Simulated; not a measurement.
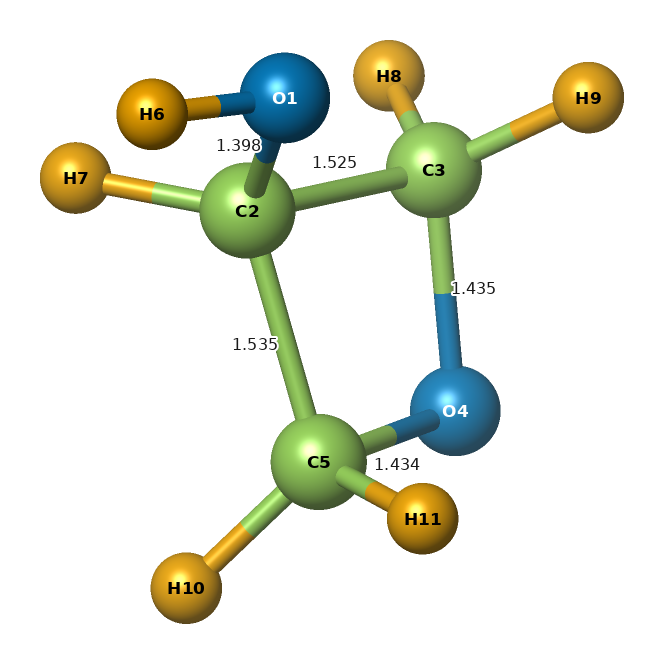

The numbers beside the sticks are distances in Å. Sticks don't show bond order. Computed geometry: PBE0-D4/def2-TZVP optimisation. No frequency run is at hand to confirm it as a minimum.

Q: Which of the marked bonds are single, double, triple or aromatic?

A: O1–C2 single; C2–C3 single; C2–C5 single; C3–O4 single; O4–C5 single.

Q: Give the structure as SMILES.

A: OC1COC1

Timing: the PBE0-D4/def2-TZVP relaxation behind this (11 atoms in its input) took 14 s of wall time on 4 threads of Intel Xeon Platinum 8581C. The host was shared, so the time is rough. The program was a development build.
